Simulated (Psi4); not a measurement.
# Property calculation, with input and output: SiHF2

The run: property calculation of SiHF2, multiplicity 2. Method and program: VSXC/3ZaPa-NR, UKS (Psi4 1.11).

The geometry comes from this level: GFN2-xTB.

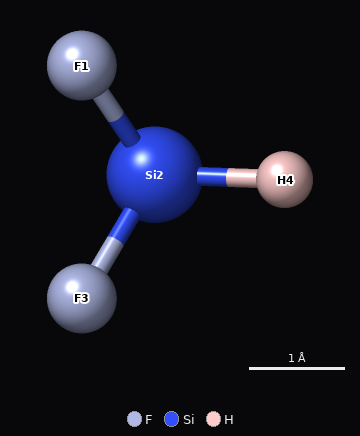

The structure (ball-and-stick view, seen on its broad side; atoms are numbered from 1 in the order of the input).

The input (calc.dat)
```
memory 1600 MB

molecule geom {
  0 2
  F      1.226950     0.652980    -0.410280
  Si    -0.028060    -0.342890    -0.301090
  F     -1.234200     0.716240    -0.252780
  H      0.035310    -1.026330     0.964150
  symmetry c1
}

set {
  reference uks
  scf_type  pk
}

e, wfn = energy("vsxc/3ZaPa-NR", return_wfn=True)
oeprop(wfn, "MULTIPOLE(3)", "QUADRUPOLE", "MULLIKEN_CHARGES")
```

Run on 1 thread of Intel Xeon (Sapphire Rapids), 64 GiB of memory available, shared host.

Launched with:
```bash
psi4 -n 1 calc.dat calc.out
```

The program's output
```
Psi4 1.11 release

   => Loading Basis Set <=

    Name: 3ZAPA-NR
    Role: ORBITAL
    Keyword: BASIS

         ---------------------------------------------------------
                                   SCF
                              UKS Reference
                        1 Threads,   1525 MiB Core
         ---------------------------------------------------------

  ==> Geometry <==

    Molecular point group: c1
    Full point group: C1

    Geometry (in Angstrom), charge = 0, multiplicity = 2:

       Center              X                  Y                   Z               Mass
    ------------   -----------------  -----------------  -----------------  -----------------
         F            1.240195208196     0.423280592315    -0.110959408819    18.998403162730
         SI          -0.014814791804    -0.572589407685    -0.001769408819    27.976926534650
         F           -1.220954791804     0.486540592315     0.046540591181    18.998403162730
         H            0.048555208196    -1.256029407685     1.263470591181     1.007825032230

  Running in c1 symmetry.

  Rotational constants: A =      0.83100  B =      0.28473  C =      0.21977 [cm^-1]
  Rotational constants: A =  24912.67574  B =   8536.13387  C =   6588.44187 [MHz]
  Nuclear repulsion =  109.410123050686849

  Charge       = 0
  Multiplicity = 2
  Electrons    = 33
  Nalpha       = 17
  Nbeta        = 16

  ==> Algorithm <==

  SCF Algorithm Type is PK.
  DIIS enabled.
  MOM disabled.
  Fractional occupation disabled.
  Guess Type is SAD.
  Energy threshold   = 1.00e-06
  Density threshold  = 1.00e-06
  Integral threshold = 1.00e-12

  ==> Primary Basis <==

  Basis Set: 3ZAPA-NR
    Blend: 3ZAPA-NR
    Number of shells: 50
    Number of basis functions: 144
    Number of Cartesian functions: 164
    Spherical Harmonics?: true
    Max angular momentum: 3

  ==> DFT Potential <==

   => LibXC <=

    Version 7.1.2

   => Composite Functional: VSXC <=

    VSXC Meta-GGA XC Functional

    Deriv               =              1
    GGA                 =           TRUE
    Meta                =           TRUE

    Exchange Hybrid     =          FALSE
    MP2 Hybrid          =          FALSE

   => Exchange Functionals <=

    1.0000   XC_MGGA_X_GVT4

   => Correlation Functionals <=

    1.0000   XC_MGGA_C_VSXC

   => LibXC Density Thresholds  <==

    XC_MGGA_C_VSXC:  1.00E-15
    XC_MGGA_X_GVT4:  1.00E-15

   => Molecular Quadrature <=

    Radial Scheme          =       TREUTLER
    Pruning Scheme         =           NONE
    Nuclear Scheme         =       TREUTLER

    Blocking Scheme        =         OCTREE
    BS radius alpha        =              1
    Pruning alpha          =              1
    Radial Points          =             75
    Spherical Points       =            302
    Total Points           =          88613
    Total Blocks           =            707
    Max Points             =            255
    Max Functions          =            144
    Weights Tolerance      =       1.00E-15

  ==> Integral Setup <==

  Using in-core PK algorithm.
   Calculation information:
      Number of atoms:                   4
      Number of AO shells:              50
      Number of primitives:            129
      Number of atomic orbitals:       164
      Number of basis functions:       144

      Integral cutoff                 1.00e-12
      Number of threads:                 1

  Performing in-core PK
  Using 109004040 doubles for integral storage.
  We computed 798786 shell quartets total.
  Whereas there are 813450 unique shell quartets.

  ==> DiskJK: Disk-Based J/K Matrices <==

    J tasked:                  Yes
    K tasked:                   No
    wK tasked:                  No
    Memory [MiB]:             1029
    Schwarz Cutoff:          1E-12

  Cached 12.6% of DFT collocation blocks in 0.099 [GiB].

  Minimum eigenvalue in the overlap matrix is 1.6052453240E-04.
  Reciprocal condition number of the overlap matrix is 2.0238111541E-05.
    Using symmetric orthogonalization.

  ==> Pre-Iterations <==

  SCF Guess: Superposition of Atomic Densities via on-the-fly atomic UHF (no occupation information).

   -------------------------
    Irrep   Nso     Nmo
   -------------------------
     A        144     144
   -------------------------
    Total     144     144
   -------------------------

  ==> Iterations <==

                        Total Energy        Delta E     RMS |[F,P]|

   @UKS iter SAD:  -489.68026010966690   -4.89680e+02   0.00000e+00
   @UKS iter   1:  -489.99673870446685   -3.16479e-01   4.59706e-03 DIIS/ADIIS
   @UKS iter   2:  -489.50758612860193    4.89153e-01   9.62299e-03 DIIS/ADIIS
   @UKS iter   3:  -490.12627847414115   -6.18692e-01   7.61020e-04 DIIS/ADIIS
   @UKS iter   4:  -490.13213757952269   -5.85911e-03   1.56351e-04 DIIS/ADIIS
   @UKS iter   5:  -490.13233152068989   -1.93941e-04   4.27802e-05 DIIS
   @UKS iter   6:  -490.13234802562465   -1.65049e-05   1.06623e-05 DIIS
   @UKS iter   7:  -490.13234932353521   -1.29791e-06   3.10711e-06 DIIS
   @UKS iter   8:  -490.13234946256961   -1.39034e-07   9.49660e-07 DIIS
  Energy and wave function converged.

  ==> Post-Iterations <==

   Electrons on quadrature grid:
      Nalpha   =   17.0000002865 ; deviation = 2.865e-07
      Nbeta    =   16.0000004117 ; deviation = 4.117e-07
      Ntotal   =   33.0000006982 ; deviation = 6.982e-07

   @Spin Contamination Metric:   1.011133035E-03
   @S^2 Expected:                7.500000000E-01
   @S^2 Observed:                7.510111330E-01
   @S   Expected:                5.000000000E-01
   @S   Observed:                5.000000000E-01

    Orbital Energies [Eh]
    ---------------------

    Alpha Occupied:

       1A    -65.735937     2A    -24.383233     3A    -24.383165
       4A     -5.225188     5A     -3.618214     6A     -3.618142
       7A     -3.615017     8A     -1.144440     9A     -1.125923
      10A     -0.525469    11A     -0.453938    12A     -0.441674
      13A     -0.425829    14A     -0.394613    15A     -0.379581
      16A     -0.377742    17A     -0.218497

    Alpha Virtual:

      18A     -0.043000    19A     -0.021417    20A      0.000233
      21A      0.028361    22A      0.052440    23A      0.059108
      24A      0.068769    25A      0.093793    26A      0.097038
      27A      0.110156    28A      0.128991    29A      0.134965
      30A      0.191613    31A      0.213176    32A      0.220319
      33A      0.223191    34A      0.238478    35A      0.242639
      36A      0.246727    37A      0.248568    38A      0.274460
      39A      0.303224    40A      0.337689    41A      0.346699
      42A      0.355038    43A      0.380815    44A      0.422344
      45A      0.430761    46A      0.466440    47A      0.547363
      48A      0.567286    49A      0.578905    50A      0.617843
      51A      0.656123    52A      0.735244    53A      0.741527
      54A      0.759750    55A      0.776030    56A      0.824701
      57A      0.825439    58A      0.876323    59A      0.897038
      60A      0.929117    61A      0.936040    62A      0.947918
      63A      0.976597    64A      1.022032    65A      1.054757
      66A      1.065924    67A      1.101615    68A      1.116100
      69A      1.127211    70A      1.130316    71A      1.222136
      72A      1.265808    73A      1.281702    74A      1.428867
      75A      1.467942    76A      1.474083    77A      1.502633
      78A      1.512193    79A      1.571864    80A      1.615056
      81A      1.625577    82A      1.655421    83A      1.722394
      84A      1.758821    85A      1.802852    86A      2.175165
      87A      2.378290    88A      2.496416    89A      2.508726
      90A      2.535194    91A      2.544796    92A      2.552606
      93A      2.609776    94A      2.646773    95A      2.648871
      96A      2.758140    97A      2.887331    98A      3.050793
      99A      3.200601   100A      3.289358   101A      3.485672
     102A      3.512527   103A      3.865093   104A      3.985486
     105A      4.109089   106A      4.118366   107A      4.365617
     108A      4.388256   109A      4.599817   110A      4.645407
     111A      4.741704   112A      4.884767   113A      4.889806
     114A      4.914562   115A      4.927591   116A      5.358252
     117A      5.694212   118A      5.750262   119A      7.019700
     120A      7.034132   121A      7.034935   122A      7.039688
     123A      7.042440   124A      7.058201   125A      7.064946
     126A      7.104538   127A      7.204096   128A      7.235371
     129A      7.252279   130A      7.280214   131A      7.387224
     132A      7.415054   133A      8.931197   134A      8.949076
     135A      8.955989   136A      8.957626   137A      9.018990
     138A      9.059244   139A      9.071831   140A      9.170189
     141A      9.243410   142A      9.319265   143A     13.068336
     144A     13.270584

    Beta Occupied:

       1A    -65.733079     2A    -24.380861     3A    -24.380793
       4A     -5.222577     5A     -3.616157     6A     -3.613585
       7A     -3.612314     8A     -1.139411     9A     -1.120716
      10A     -0.516315    11A     -0.449224    12A     -0.434402
      13A     -0.417113    14A     -0.387509    15A     -0.374603
      16A     -0.367586

    Beta Virtual:

      17A     -0.170409    18A     -0.029204    19A     -0.005221
      20A      0.014465    21A      0.053491    22A      0.064329
      23A      0.064614    24A      0.083604    25A      0.099405
      26A      0.118478    27A      0.139074    28A      0.139773
      29A      0.149154    30A      0.204374    31A      0.230674
      32A      0.231357    33A      0.243226    34A      0.245760
      35A      0.250926    36A      0.251262    37A      0.254187
      38A      0.303033    39A      0.309432    40A      0.352816
      41A      0.363383    42A      0.370995    43A      0.397950
      44A      0.429480    45A      0.462680    46A      0.466224
      47A      0.557468    48A      0.574759    49A      0.586958
      50A      0.623580    51A      0.664882    52A      0.738496
      53A      0.752894    54A      0.774324    55A      0.776334
      56A      0.827880    57A      0.836290    58A      0.881134
      59A      0.901411    60A      0.929138    61A      0.950009
      62A      0.951213    63A      0.981318    64A      1.042770
      65A      1.057972    66A      1.076707    67A      1.112467
      68A      1.128638    69A      1.134878    70A      1.145237
      71A      1.227706    72A      1.283915    73A      1.306300
      74A      1.433299    75A      1.466666    76A      1.486828
      77A      1.517011    78A      1.536732    79A      1.584572
      80A      1.617422    81A      1.632456    82A      1.671902
      83A      1.734704    84A      1.756322    85A      1.807309
      86A      2.175006    87A      2.381072    88A      2.491528
      89A      2.504633    90A      2.537377    91A      2.548355
      92A      2.554265    93A      2.614384    94A      2.652373
      95A      2.652500    96A      2.759925    97A      2.891036
      98A      3.054526    99A      3.196341   100A      3.293903
     101A      3.454155   102A      3.473002   103A      3.845601
     104A      3.986753   105A      4.099787   106A      4.104857
     107A      4.369532   108A      4.398064   109A      4.599045
     110A      4.640652   111A      4.730493   112A      4.893026
     113A      4.898806   114A      4.918789   115A      4.930454
     116A      5.359462   117A      5.692771   118A      5.753103
     119A      7.026355   120A      7.039944   121A      7.041853
     122A      7.044948   123A      7.049191   124A      7.063513
     125A      7.069225   126A      7.110826   127A      7.209738
     128A      7.242294   129A      7.259781   130A      7.285217
     131A      7.392089   132A      7.420306   133A      8.939064
     134A      8.957070   135A      8.963498   136A      8.966304
     137A      9.025299   138A      9.068035   139A      9.081079
     140A      9.174606   141A      9.250415   142A      9.325862
     143A     13.073222   144A     13.275521

    Final Occupation by Irrep:
              A
    DOCC [    16 ]
    SOCC [     1 ]
    NA   [    17 ]
    NB   [    16 ]

  @UKS Final Energy:  -490.13234946256961

   => Energetics <=

    Nuclear Repulsion Energy =            109.4101230506868490
    One-Electron Energy =                -898.5285263420973934
    Two-Electron Energy =                 341.4803014070469658
    DFT Exchange-Correlation Energy =     -42.4942475782059930
    Empirical Dispersion Energy =           0.0000000000000000
    VV10 Nonlocal Energy =                  0.0000000000000000
    Total Energy =                       -490.1323494625696071

  UHF NO Occupations:
  HONO-2 :   15  A 1.9999206
  HONO-1 :   16  A 1.9996613
  HONO-0 :   17  A 1.0000000
  LUNO+0 :   18  A 0.0003387
  LUNO+1 :   19  A 0.0000794
  LUNO+2 :   20  A 0.0000503
  LUNO+3 :   21  A 0.0000109

Computation Completed

Properties will be evaluated at   0.000000,   0.000000,   0.000000 [a0]

Properties computed using the SCF density matrix

 Multipole Moments:

 ------------------------------------------------------------------------------------
     Multipole            Electronic (a.u.)      Nuclear  (a.u.)        Total (a.u.)
 ------------------------------------------------------------------------------------

 L = 1.  Multiply by 2.5417464519 to convert [e a0] to [Debye]
 Dipole X            :         -0.0356922            0.0270455           -0.0086467
 Dipole Y            :          1.3913308           -2.0482561           -0.6569254
 Dipole Z            :         -1.1198556            1.2451963            0.1253407
 Magnitude           :                                                    0.6688318

 ------------------------------------------------------------------------------------

	total time  =         27 seconds =       0.45 minutes

Properties will be evaluated at   0.000000,   0.000000,   0.000000 [a0]
OEProp: No title given, name of density matrix used for the following properties is 'SCF alpha density'

 Multipole Moments:

 ------------------------------------------------------------------------------------
     Multipole            Electronic (a.u.)      Nuclear  (a.u.)        Total (a.u.)
 ------------------------------------------------------------------------------------

 L = 1.  Multiply by 2.5417464519 to convert [e a0] to [Debye]
 Dipole X            :         -0.0356922            0.0270455           -0.0086467
 Dipole Y            :          1.3913308           -2.0482561           -0.6569254
 Dipole Z            :         -1.1198556            1.2451963            0.1253407
 Magnitude           :                                                    0.6688318

 L = 2.  Multiply by 1.3450342976 to convert [e a0^2] to [Debye ang]
 Quadrupole XX       :       -116.1502252           97.3642367          -18.7859885
 Quadrupole XY       :          2.0467494           -2.0143277            0.0324216
 Quadrupole XZ       :          6.1625373           -6.0286806            0.1338567
 Quadrupole YY       :        -52.2032439           35.3914828          -16.8117611
 Quadrupole YZ       :          6.1053364           -6.3982050           -0.2928687
 Quadrupole ZZ       :        -22.7523834            6.1661716          -16.5862118
 Traceless XX        :        -52.4482743           51.0569396           -1.3913347
 Traceless YY        :         11.4987069          -10.9158142            0.5828927
 Traceless ZZ        :         40.9495674          -40.1411254            0.8084420

 L = 3.  Multiply by 0.7117614979 to convert [e a0^3] to [Debye ang^2]
 Octupole XXX        :         -5.2989585            5.3093080            0.0103495
 Octupole XXY        :        -82.3213047           83.5602970            1.2389923
 Octupole XXZ        :          5.7017853           -6.1315063           -0.4297210
 Octupole XYY        :          4.3608678           -4.0005850            0.3602828
 Octupole XYZ        :          6.0982739           -5.7382669            0.3600070
 Octupole XZZ        :         -1.2051867            1.2898274            0.0846407
 Octupole YYY        :         34.9441507          -19.5068023           15.4373484
 Octupole YYZ        :        -12.4598865           12.8581061            0.3982196
 Octupole YZZ        :         19.6453152          -13.1505471            6.4947681
 Octupole ZZZ        :        -15.7058718           13.5342121           -2.1716596

 ------------------------------------------------------------------------------------

 Multipole Moments:

 ------------------------------------------------------------------------------------
     Multipole            Electronic (a.u.)      Nuclear  (a.u.)        Total (a.u.)
 ------------------------------------------------------------------------------------

 L = 1.  Multiply by 2.5417464519 to convert [e a0] to [Debye]
 Dipole X            :         -0.0356922            0.0270455           -0.0086467
 Dipole Y            :          1.3913308           -2.0482561           -0.6569254
 Dipole Z            :         -1.1198556            1.2451963            0.1253407
 Magnitude           :                                                    0.6688318

 L = 2.  Multiply by 1.3450342976 to convert [e a0^2] to [Debye ang]
 Quadrupole XX       :       -116.1502252           97.3642367          -18.7859885
 Quadrupole XY       :          2.0467494           -2.0143277            0.0324216
 Quadrupole XZ       :          6.1625373           -6.0286806            0.1338567
 Quadrupole YY       :        -52.2032439           35.3914828          -16.8117611
 Quadrupole YZ       :          6.1053364           -6.3982050           -0.2928687
 Quadrupole ZZ       :        -22.7523834            6.1661716          -16.5862118
 Traceless XX        :        -52.4482743           51.0569396           -1.3913347
 Traceless YY        :         11.4987069          -10.9158142            0.5828927
 Traceless ZZ        :         40.9495674          -40.1411254            0.8084420

 ------------------------------------------------------------------------------------
  Mulliken Charges: (a.u.)
   Center  Symbol    Alpha    Beta     Spin     Total
       1     F     4.71460  4.67224  0.04236 -0.38684
       2    SI     6.95340  6.14058  0.81282  0.90602
       3     F     4.71464  4.67229  0.04235 -0.38694
       4     H     0.61736  0.51489  0.10246 -0.13225

   Total alpha = 17.00000, Total beta = 16.00000, Total charge =  0.00000

    Psi4 run time: 0:00:26.43
```

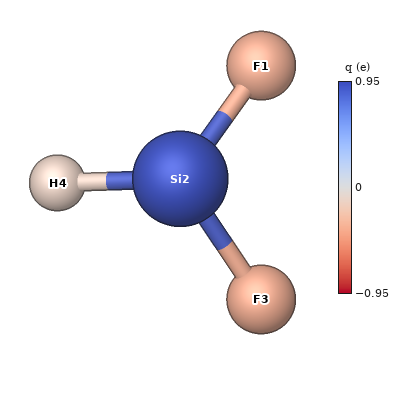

Mulliken charges, as the colour of each atom (ball-and-stick view, seen at an oblique angle; atoms are numbered from 1 in the order of the input). By element: F −0.39, Si +0.91 and H −0.13 e.

Key numbers

- outcome: converged
- total energy: −490.132349 hartree
- basis functions: 144
- ⟨S²⟩: 0.751
- dipole moment: 1.70 D
- wall time: 28 s
- peak memory: 1.2 GiB
